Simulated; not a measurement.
# Density of states of ionic liquid ethylpyridinium BF₄- at 350 K

Ionic liquid ethylpyridinium BF₄- at 350 K. The cell, 161 atoms, is a snapshot of molecular dynamics with a classical force field. A PBE calculation by the program (a plane-wave cutoff of 420 eV and the Γ point alone). The curves show what each element contributes.

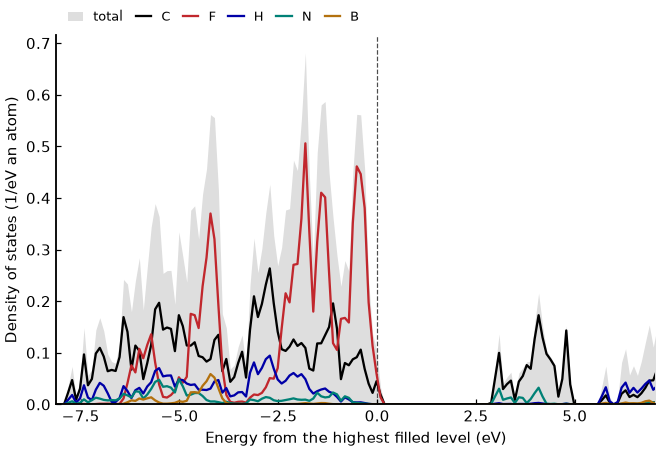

The gap between the highest filled and the lowest empty level is 3.0 eV. Only the Γ point was run; other k-points may narrow this a little. The uppermost 1.5 eV of filled states are mostly F p (about 70 %), then C p (25 %). In the first eV above the gap, C p has the largest share (about 75 %). The coloured curves come from projections on atomic orbitals, which miss part of the empty states. PBE as a rule gives too small a gap. This cell is one sample of the disorder; single levels at the edges of the gap, and with them its width, differ from sample to sample.

Run time: 35 s on 4 threads of Arm Neoverse V2, shared host (SCF and DOS, PBE+D4, BH10C7NF4, 161 atoms, k-mesh 1×1×1, cutoff 420 eV).
